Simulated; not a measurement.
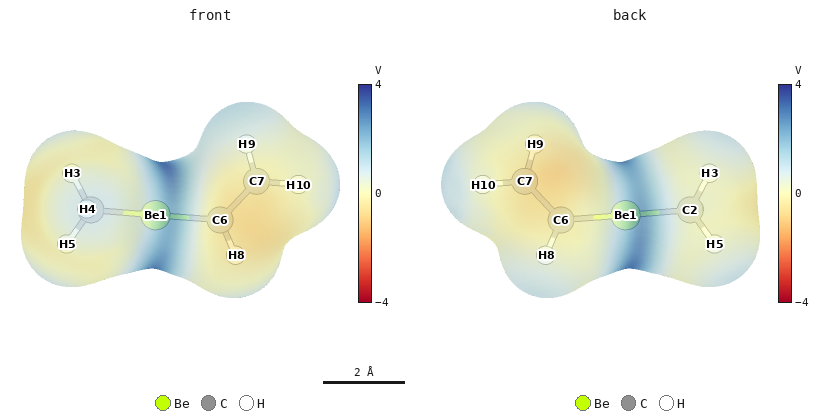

The picture shows: C$_{3}$H$_{6}$Be. The electrostatic potential painted on the density surface at 0.004 e/bohr³, seen from the front and from behind; the colour scale runs from red (negative) to blue (positive).

Geometry: PBE0-D4/def2-TZVP.

Computed with an electronic-structure code, RKS PBE0-D4/def2-TZVP.

Input

```
crystal:
  periodic: [false, false, false]
  atoms:
    - {symbol: Be, position_ang: [-0.089093, -0.333275, 0.386059]}
    - {symbol: C, position_ang: [-0.086669, -0.311451, 2.064560]}
    - {symbol: H, position_ang: [-0.741501, 0.468855, 2.467267]}
    - {symbol: H, position_ang: [0.913526, -0.132112, 2.473502]}
    - {symbol: H, position_ang: [-0.434056, -1.262648, 2.483173]}
    - {symbol: C, position_ang: [-0.089544, -0.343184, -1.290212]}
    - {symbol: C, position_ang: [0.200251, 0.734925, -2.026050]}
    - {symbol: H, position_ang: [-0.330311, -1.240978, -1.863974]}
    - {symbol: H, position_ang: [0.456999, 1.693537, -1.579492]}
    - {symbol: H, position_ang: [0.200378, 0.726341, -3.114823]}
basis:
  gaussian: {orbitals: def2-TZVP, initial_orbitals: start.molden}
hamiltonian: {xc: pbe0, dispersion: d4}
scf: {omitted_lower_state_checks: [starts]}
output: {orbitals: {seedname: orbitals}}
```

Launched as:

```sh
dft run in.yaml --threads 4 --pin off --events-out ev --progress --plain --max-ram 3916MiB
```

> Describe the electrostatic potential map.

The most negative region (about −0.9 V, or −21 kcal/mol for a unit charge) lies over the π face of C6 and C7, the most positive (about +3.1 V, or +71 kcal/mol for a unit charge) over Be1.

Cost: the PBE0-D4/def2-TZVP single point behind this (10 atoms in its input) took 4.6 s of wall time on 4 threads of Intel Xeon at 2.5 GHz. The host was shared, so the time is rough. The program was a development build.
